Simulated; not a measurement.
# Tl on the Si site in Si: how the atoms around it move

Tl on the Si site in Si, a crystal with space group Fd3̄m: charge state −1, in a supercell of 64 atoms whose total spin moment was set to 2 μB. The atoms were relaxed with LDA.

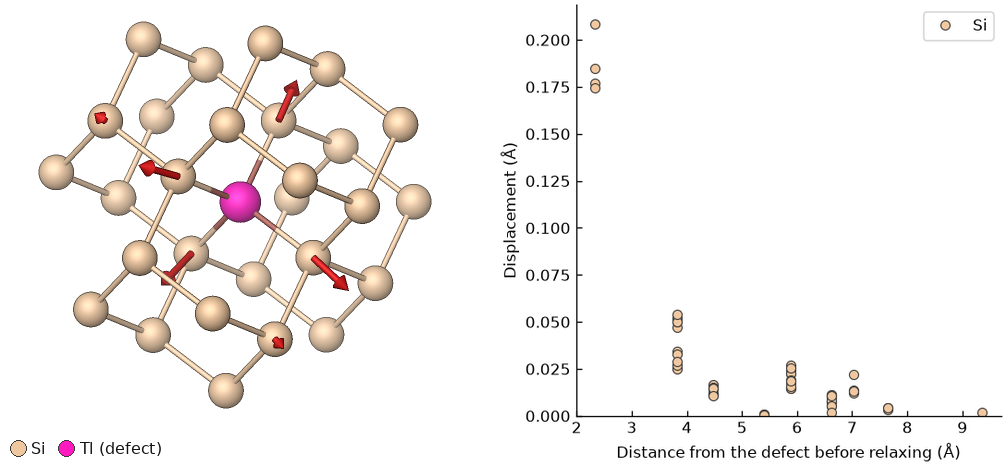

Left: the surroundings of the defect before relaxing, with arrows 7 times as long as the displacements. Right: how far each other atom moves.

The nearest neighbours of the Tl atom are four Si. Their distance from it grows from 2.34 to 2.52 Å on average. They don't all do so alike: afterwards they lie between 2.51 and 2.58 Å away. The largest displacement of another atom is 0.21 Å; beyond 5.4 Å, half the shortest distance between a defect and its periodic image, no atom moves by more than 0.03 Å.

Run time: 1.9 min on 4 threads of Arm Neoverse V2, shared host (relaxation of atoms, LDA, spin-polarised, TlSi63, 64 atoms, charge -1, k-mesh 1×1×1, cutoff 420 eV).
